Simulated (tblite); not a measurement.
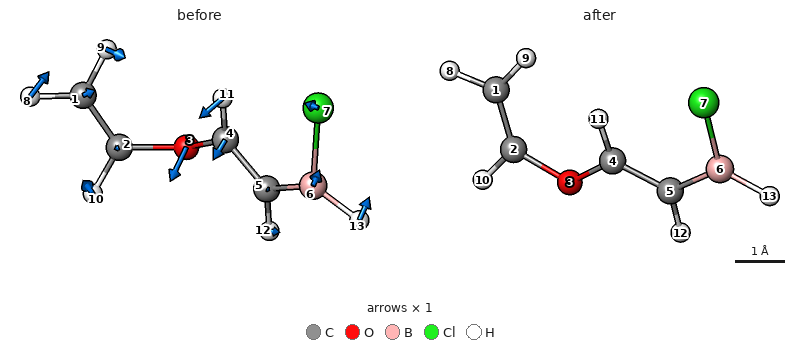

The structure of C4H6BClO before (left) and after (right) a relaxation, at one scale. The blue arrows give the displacements, at their true length.

Style: ball-and-stick. Shown at a tilt.

The calculation used GFN2-xTB geometry optimisation, gas phase in tblite. 

Question: What changed between the two?

Answer: O3 moves most after the best rigid fit: 0.84 Å. Largest moves by element: O 0.84 Å, H 0.69 Å, C 0.51 Å, B 0.41 Å, Cl 0.35 Å. Some distances before and after: B6–Cl7 1.864 → 1.708 Å, O3–C4 1.392 → 1.340 Å, C5–B6 1.567 → 1.528 Å, C2–H10 1.112 → 1.082 Å. Among the angles between lasting bonds that change: O3–C2–H10 119.2° → 109.0°, O3–C4–C5 115.6° → 121.8°, O3–C4–H11 123.3° → 117.3°. Among other motions, groups turn about O3–C4 by about 65°, C2–O3 by about 60°. After 74 geometry steps the energy has fallen by 0.951 eV. Cost: 0.68 s on 1 thread of Arm Neoverse N1 (shared host).
